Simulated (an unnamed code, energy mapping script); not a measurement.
## RbCrCl3 in the perovskite structure: exchange couplings from total energies

Aim: the exchange couplings of RbCrCl3 in the perovskite structure from the energies of a few collinear orders, and the ordering temperature that they give.

Method: PBEsol with U = 3.32 eV on Cr d, ortho-atomic projectors; plane waves, U on orthogonalised atomic orbitals unless named otherwise, collinear spin, no spin–orbit coupling, in the unnamed code.

## (1) The structure

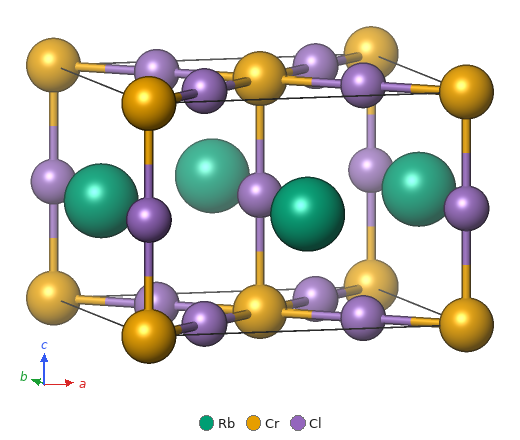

The starting structure, seen slightly off an axis (rubidium teal, chromium orange, chlorine purple). Some periodic images of atoms are drawn too.

This cell was built for the study (perovskite prototype, lattice guessed from radii), not taken from an experiment; the compound need not form in this structure.

The cell was relaxed beforehand in the unnamed code under PBEsol with U = 3.15 eV on Cr d, ortho-atomic projectors, from parallel moments.

A Hubbard U penalises fractional filling of the shell. It raises the cost of virtual hops to the neighbours, so couplings that rest on such hops usually weaken.

## (2) Seed run in the crystal's own cell

A corrected shell can settle in several orbital fillings. One parallel run, with an occupation width a fifth wider than the orders use, therefore is to supply the occupation matrices. All orders start from them.

Contents of input.yaml:

```yaml
crystal:
  lattice:
    - [4.950142864, 4.950142864, 0.0]
    - [-4.950142864, 4.950142864, 0.0]
    - [0.0, 0.0, 4.950142864]
  atoms:
    - { symbol: Rb, position: [0.0, 0.5, 0.5] }
    - { symbol: Rb, position: [0.5, 0.0, 0.5] }
    - { symbol: Cr, position: [0.0, 0.0, 0.0], spin: 3.0 }
    - { symbol: Cr, position: [0.5, 0.5, 0.0], spin: 3.0 }
    - { symbol: Cl, position: [0.0, 0.0, 0.5] }
    - { symbol: Cl, position: [0.5, 0.5, 0.5] }
    - { symbol: Cl, position: [0.25, 0.25, 0.0] }
    - { symbol: Cl, position: [0.75, 0.75, 0.0] }
    - { symbol: Cl, position: [0.25, 0.75, 0.0] }
    - { symbol: Cl, position: [0.75, 0.25, 0.0] }
magnetization:
  spin_polarized: true
kpoints:
  mp_grid: { grid: [5, 5, 7] }
hamiltonian:
  xc: pbesol
  hubbard:
    sites: [{ species: Cr, l: d, u_eff: 3.32 }]
    projectors: ortho-atomic
scf:
  occupations: { method: fermi_dirac, width: 0.06 }
output:
  eigenvalues: true
```

Launch:

```
$ dft run input.yaml --threads 4 --pin off --max-ram 8192MiB --backend cpu --events-out ev --progress --plain --runs-dir out
```

Numbers of over 12 decimals in the logs are rounded to 6 here.

What it wrote:

```text
Engine: dft, aarch64-unknown-linux-gnu
Pseudopotentials: kind: paw
Pseudopotential: Rb, paw, valence charge 9, recommended cutoff 420 eV (normal), Rb.paw
Pseudopotential: Cr, paw, valence charge 14, recommended cutoff 420 eV (normal), Cr.paw
Pseudopotential: Cl, paw, valence charge 7, recommended cutoff 420 eV (normal), Cl.paw
Functional definition: PBEsol
  exchange = pbesol_x
  correlation = pbesol_c
Crystal: 10 atoms, lattice volume = 242.596 Å³
Basis set: ecut = 420 eV, 4733 PW (Γ)
Bands: 57, of which v1, the nominal top of the filled ones, is band 44 counted from 1 (43 counted from 0)
Symmetry: 32 space group operations
Space group: Pm-3m (ITA 221), of the structure as read, at distance tolerance 6.2e-5 Å
Magnetic group: BNS 221.92 (UNI 1594), of the structure as read, at distance tolerance 6.2e-5 Å
k-points: 24 of 175
Non-local potential: Rb, projectors of the file, l = 0: 3, l = 1: 2, l = 2: 2
Non-local potential: Cr, projectors of the file, l = 0: 3, l = 1: 2, l = 2: 3, l = 3: 1
Non-local potential: Cl, projectors of the file, l = 0: 2, l = 1: 2, l = 2: 2
PAW form: soft (Blöchl's): semilocal exchange-correlation on the pseudo side does not see the compensation charge
PAW frozen core: Rb, regenerated for the run's functional, and the local potential with it (the file was generated under x = pbe(κ = 0.804, μ = 0.219515), c = pbe(β = 0.066725))
PAW frozen core: Cr, regenerated for the run's functional, and the local potential with it (the file was generated under x = pbe(κ = 0.804, μ = 0.219515), c = pbe(β = 0.066725))
PAW frozen core: Cl, regenerated for the run's functional, and the local potential with it (the file was generated under x = pbe(κ = 0.804, μ = 0.219515), c = pbe(β = 0.066725))
PAW one-centre angular grid: Rb, 110 points (default); XC on 64 Gauss nodes
PAW one-centre angular grid: Cr, 590 points (default); XC on 64 Gauss nodes
PAW one-centre angular grid: Cl, 110 points (default); XC on 64 Gauss nodes
Initial density: superposition of atomic densities (chi_scale 0.1, normalization cell, long waves kept (reshape's long-wave potential 0.00 eV rms))
Starting moments: Σ|m| = 6 μB on 2 of 10 sites
Initial wavefunctions: pseudopotential atomic-orbital guess
Functional: x = pbesol(κ = 0.804, μ = 0.123457), c = pbesol(β = 0.046)
SCF iter   1: F=—  HF=-19509.293414 eV  |F-HF|=—  |Δ(HF+E_count)|=         —  Δρ=5.11e-2 (↑5.11e-2 ↓2.25e-2)  dr2=1.01e1  dr2_m=1.72e0  M=8.000 μB ∫|m|=8.622 μB  β_m=1.00  ethr=3.10e-3  ⟨swp⟩=9.3  Hψ=12192  notcnv=0  defer=17
preconditioner: auto → Kerker (q_TF=auto, 2.304 Å⁻¹)  [metal: Δε(μ)=0.037 eV  Ē_g=10.518 eV  σ=0.060 eV  W_gap=0.15  n_scr=46 (ndim 8)  ℏωp=19.7 eV  f_vac=0.000  D(μ)=1.79/eV (n_scr^D=4)]
[...]
spin=Collinear: Kerker preconditioning applied to the charge; magnetization (m = ρ↑ − ρ↓) channel mixes plain (no charge-response kernel on spin).
[...]
an SCF along what the orbitals of the run's state read of its open shells (or to have them read: on a GPU, or by another smearing), with 16 of the crystal's symmetry operations given up (36 k-points in place of 24), reached no lower state that the run goes on to. This is no proof of a minimum
[...]
spin=Collinear: Kerker preconditioning applied to the charge; magnetization (m = ρ↑ − ρ↓) channel mixes plain (no charge-response kernel on spin).
[...]
an SCF along what the orbitals of the run's state read of its open shells (or to have them read: on a GPU, or by another smearing), with 16 of the crystal's symmetry operations given up, reached no lower state that the run goes on to. This is no proof of a minimum
SCF converged after 17 iterations
Magnetization: 8.0000 μB (48.0000 up, 40.0000 down)
Absolute magnetization: 8.6387 μB (∫|ρ↑−ρ↓|, with the PAW one-centre terms)
Spin contamination: 0.1633 ħ² per cell (⟨S²⟩ above its minimum at these occupations)
Per-site moments (μB) at R_I (Å): [(0.00204907, 1.443865), (0.00204907, 1.443865), (3.569320, 1.0209669657), (3.569320, 1.0209669657), (-0.034348, 1.0209669657), (-0.034348, 1.0209669657), (-0.033899, 1.0209669657), (-0.033899, 1.0209669657), (-0.033899, 1.0209669657), (-0.033899, 1.0209669657)]
Free energy (F): -19508.067496 eV
Harris-Foulkes:  -19508.067496 eV  (|F-HF|=1.38e-8)
Internal energy: -19508.048334 eV  (E = F + TS)
E sigma→0 (E₀):  -19508.057915 eV
Entropy (-TS):   -0.019162 eV (-1.916 meV/atom)
Fermi energy:    5.663734 eV
--- Per-component energies (eV) ---
  E_band       = -844.109154
  E_kinetic    = 2035.835761
  E_local      = -7041.248123  (includes V_loc(G=0)·N_el)
  E_nonlocal   = 697.664399
  E_hartree    = 2688.461644
  E_xc         = -1167.913120
  E_vxc        = -1351.080750  (∫ρ·V_xc dr)
  E_hubbard    = 2.569204  (on-site DFT+U / exact-exchange correction)
  E_vhub       = -10.356410  (the Hubbard potential's part of the band-sum identity)
  E_paw        = -11334.302926  (= ΣΔE_a)
  E_vpaw       = -551.857946  (= ΣTr[D̂ρ^β])
  E_aug_tail   = 0.001263  (compensation charges beyond the density's cutoff)
  E_ewald      = -5390.154370
  E_core_change = 1.037933  (= ΣΔE_core)
  E_smearing   = -0.019162  (= −TS)
  E_closure    = 0.000000  (closes the sum)
  Σ components = -19508.067496   (vs F -19508.067496, Δ=0.00e0)
--- Band table (eV; the first three rows and the last of 48) ---
  k-point 0 ↑: bands = [... 40 lower, 3.2398, 3.2398, 3.6094, 4.0566, 4.0566, 4.1178, 4.5402, 4.5578, ... 9 higher]
  k-point 1 ↑: bands = [... 40 lower, 3.4462, 3.4462, 3.6138, 4.0721, 4.0721, 4.1350, 4.5396, 4.8994, ... 9 higher]
  k-point 2 ↑: bands = [... 40 lower, 3.6238, 3.8280, 3.8280, 4.1228, 4.1228, 4.1771, 4.5384, 5.3156, ... 9 higher]
  k-point 23 ↓: bands = [... 40 lower, 9.3310, 9.4687, 9.7966, 9.8386, 9.8552, 9.9020, 10.1190, 10.1897, ... 9 higher]
Occupation matrices written to <dir>
```

It took 5.7 min on 4 threads of Arm Neoverse V1, shared host; peak memory 2.7 GiB; 22 min of CPU time.

Read from the output:

| Quantity | Value |
| --- | --- |
| final state | ferromagnetic |
| electrons in the corrected shells | 4.667, 4.667 e |
| largest moment | 3.569 μB |

## (3) Parallel start in cell A (10 atoms)

The parallel order is the zero of energy for this cell and mesh.

This run holds the same structure in another cell (a 7.001 → 4.950 Å, c 4.950 → 7.001 Å).

Contents of input.yaml:

```yaml
crystal:
  lattice:
    - [0.0, 0.0, 4.950142864]
    - [4.950142864, 4.950142864, 0.0]
    - [-4.950142864, 4.950142864, 0.0]
  atoms:
    - { symbol: Rb, position: [0.5, 0.0, 0.5] }
    - { symbol: Rb, position: [0.5, 0.5, 0.0] }
    - { symbol: Cr, position: [0.0, 0.0, 0.0], spin: 3.0 }
    - { symbol: Cr, position: [0.0, 0.5, 0.5], spin: 3.0 }
    - { symbol: Cl, position: [0.5, 0.0, 0.0] }
    - { symbol: Cl, position: [0.5, 0.5, 0.5] }
    - { symbol: Cl, position: [0.0, 0.25, 0.25] }
    - { symbol: Cl, position: [0.0, 0.75, 0.75] }
    - { symbol: Cl, position: [0.0, 0.25, 0.75] }
    - { symbol: Cl, position: [0.0, 0.75, 0.25] }
magnetization:
  spin_polarized: true
kpoints:
  mp_grid: { grid: [7, 5, 5] }
hamiltonian:
  xc: pbesol
  hubbard:
    sites:
      - { species: Cr, l: d, u_eff: 3.32 }
      - { site: 2, l: d, u_eff: 3.32, starting_ns: [{ spin: up, occupation_matrix: cr3_major }, { spin: down, occupation_matrix: cr3_minor }] }
      - { site: 3, l: d, u_eff: 3.32, starting_ns: [{ spin: up, occupation_matrix: cr4_major }, { spin: down, occupation_matrix: cr4_minor }] }
    projectors: ortho-atomic
    occupation_matrices:
      cr3_major:
        matrix:
          - [0.671, 0.0, 0.0, 0.0, 0.0]
          - [0.0, 0.993, 0.0, 0.0, 0.0]
          - [0.0, 0.0, 0.993, 0.0, 0.0]
          - [0.0, 0.0, 0.0, 0.677, 0.0]
          - [0.0, 0.0, 0.0, 0.0, 0.993]
      cr3_minor:
        matrix:
          - [0.11, 0.0, 0.0, 0.0, 0.0]
          - [0.0, 0.04, 0.0, 0.0, 0.0]
          - [0.0, 0.0, 0.04, 0.0, 0.0]
          - [0.0, 0.0, 0.0, 0.11, 0.0]
          - [0.0, 0.0, 0.0, 0.0, 0.04]
      cr4_major:
        matrix:
          - [0.671, 0.0, 0.0, 0.0, 0.0]
          - [0.0, 0.993, 0.0, 0.0, 0.0]
          - [0.0, 0.0, 0.993, 0.0, 0.0]
          - [0.0, 0.0, 0.0, 0.677, 0.0]
          - [0.0, 0.0, 0.0, 0.0, 0.993]
      cr4_minor:
        matrix:
          - [0.11, 0.0, 0.0, 0.0, 0.0]
          - [0.0, 0.04, 0.0, 0.0, 0.0]
          - [0.0, 0.0, 0.04, 0.0, 0.0]
          - [0.0, 0.0, 0.0, 0.11, 0.0]
          - [0.0, 0.0, 0.0, 0.0, 0.04]
scf:
  occupations: { method: fermi_dirac, width: 0.05 }
output:
  eigenvalues: true
  write_density: true
  write_potential: true
  elf: true
  volumetric_format: npy
```

What it wrote:

```text
[...]
Crystal: 10 atoms, lattice volume = 242.596 Å³
Basis set: ecut = 420 eV, 4733 PW (Γ)
Bands: 57, of which v1, the nominal top of the filled ones, is band 44 counted from 1 (43 counted from 0)
Symmetry: 32 space group operations
[...]
k-points: 24 of 175
[...]
Starting moments: Σ|m| = 6 μB on 2 of 10 sites
[...]
SCF iter   1: F=—  HF=-19509.785481 eV  |F-HF|=—  |Δ(HF+E_count)|=         —  Δρ=4.84e-2 (↑4.84e-2 ↓2.28e-2)  dr2=8.75e0  dr2_m=1.68e0  M=8.000 μB ∫|m|=8.583 μB  β_m=1.00  ethr=3.10e-3  ⟨swp⟩=9.3  Hψ=12123  notcnv=0  defer=13
[...]
SCF iter  16: F=-19508.064527 eV  HF=-19508.064527 eV  |F-HF|=6.88e-9  |Δ(HF+E_count)|=   6.46e-8  Δρ=1.84e-6 (↑1.84e-6 ↓9.92e-7)  dr2=2.75e-8  dr2_m=1.31e-9  M=8.000 μB ∫|m|=8.644 μB  ethr=1.14e-10  ⟨swp⟩=12.2  Hψ=11705  notcnv=0
SCF 1 converged in 16 iterations: F = -19508.064527 eV  dr2 = 2.75e-8
[...]
SCF converged after 16 iterations
Magnetization: 8.0000 μB (48.0000 up, 40.0000 down)
Absolute magnetization: 8.6389 μB (∫|ρ↑−ρ↓|, with the PAW one-centre terms)
[...]
Per-site moments (μB) at R_I (Å): [(0.0020494, 1.443865), (0.0020494, 1.443865), (3.569391, 1.0209669657), (3.569391, 1.0209669657), (-0.034425, 1.0209669657), (-0.034425, 1.0209669657), (-0.033878, 1.0209669657), (-0.033878, 1.0209669657), (-0.033878, 1.0209669657), (-0.033878, 1.0209669657)]
Free energy (F): -19508.064527 eV
[...]
Internal energy: -19508.050793 eV  (E = F + TS)
E sigma→0 (E₀):  -19508.057660 eV
Entropy (-TS):   -0.013733 eV (-1.373 meV/atom)
Fermi energy:    5.664535 eV
[...]
--- Specified on-site occupations, and those of the state reported ---
  electrons in the specified blocks: 9.3340 specified, 9.3345 found
  site 2 (l=d) ↑: largest change of an orbital's occupation 0.0015; electrons 4.3270 specified, 4.3257 found; spectral distance 0.0023
[...]
site 3 (l=d) ↓: largest change of an orbital's occupation 0.0004; electrons 0.3400 specified, 0.3415 found; spectral distance 0.0007
[...]
--- Band table (eV; the first three rows and the last of 48) ---
  k-point 0 ↑: bands = [... 40 lower, 3.2398, 3.2398, 3.6097, 4.0564, 4.0564, 4.1189, 4.5371, 4.5607, ... 9 higher]
  k-point 1 ↑: bands = [... 40 lower, 3.3072, 3.3779, 3.4979, 3.9970, 4.0002, 4.0605, 4.6521, 4.8529, ... 9 higher]
  k-point 2 ↑: bands = [... 40 lower, 3.5439, 3.6189, 3.6197, 3.8222, 3.8437, 3.8861, 4.7801, 4.8616, ... 9 higher]
  k-point 23 ↓: bands = [... 40 lower, 9.3322, 9.4698, 9.7975, 9.8384, 9.8550, 9.9030, 10.1187, 10.1893, ... 9 higher]
Occupation matrices written to <dir>
```

It took 22 s on 4 threads; peak memory 1 GiB.

Spin moment in the sphere by atom:

```
atom  spin moment in the sphere (μB)
 Rb1                            0.00
 Rb2                            0.00
 Cr3                            3.57
 Cr4                            3.57
 Cl5                           -0.03
 Cl6                           -0.03
 Cl7                           -0.03
 Cl8                           -0.03
 Cl9                           -0.03
Cl10                           -0.03
```

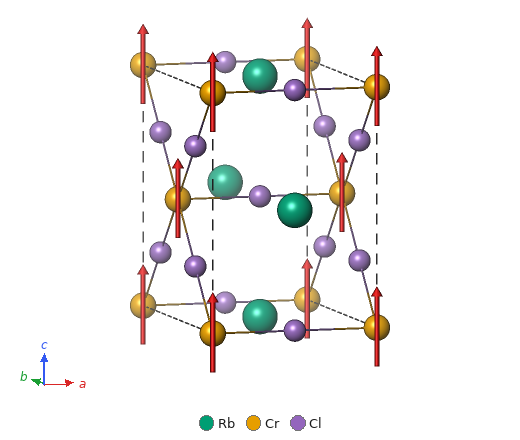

Spin moment in the sphere as arrows, the longest 3.57 μB. Up and down stand for the sign. Arrows give size and sign along the axis of quantisation, drawn up and down the page. Some periodic images of atoms are drawn too.

The run ends ferromagnetic.

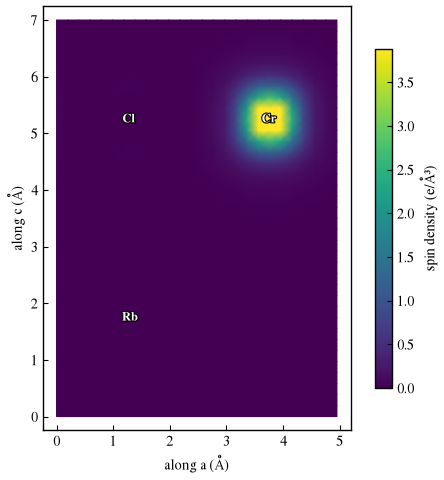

Spin density in the ac plane at fractional y = 0.000, with atoms of Rb and Cr and Cl within 0.2 Å of it. The map starts off the cell's origin, so that atoms lie inside it.

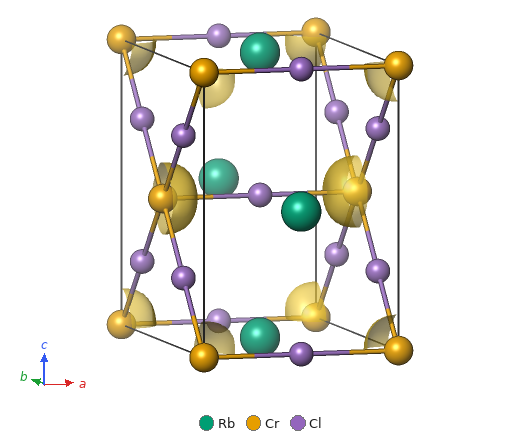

Surface of spin density = 0.29 e/Å³, which holds about 70 % of the integral of its size.

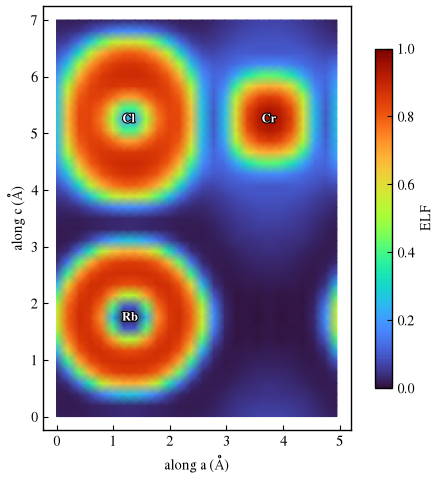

ELF in the ac plane at fractional y = 0.000, with atoms of Rb and Cr and Cl within 0.2 Å of it. It is the smooth field of the valence electrons, not physical close to the nuclei. The map starts off the cell's origin, so that atoms lie inside it.

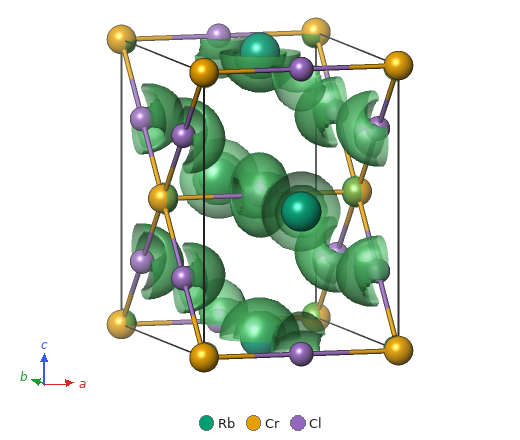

Surface of ELF = 0.85.

[end of part 1 of 2]

[Logs and program files are shortened in this print: banners, set-up blocks, solver, clock and traceback lines can be left out without a mark of their own.]

[Logs are printed without paths, hosts, clocks, repeated set-up lines and the standing remarks that a program may print on its own settings, such as how far it seeks lower states.]

[Hosts, paths, dates, database ids (printed as entryN), source tags and the programs' standing remarks are cut or masked in the printed files.]

[Where a cell is said to come from a database of computed structures, the database is the Materials Project.]
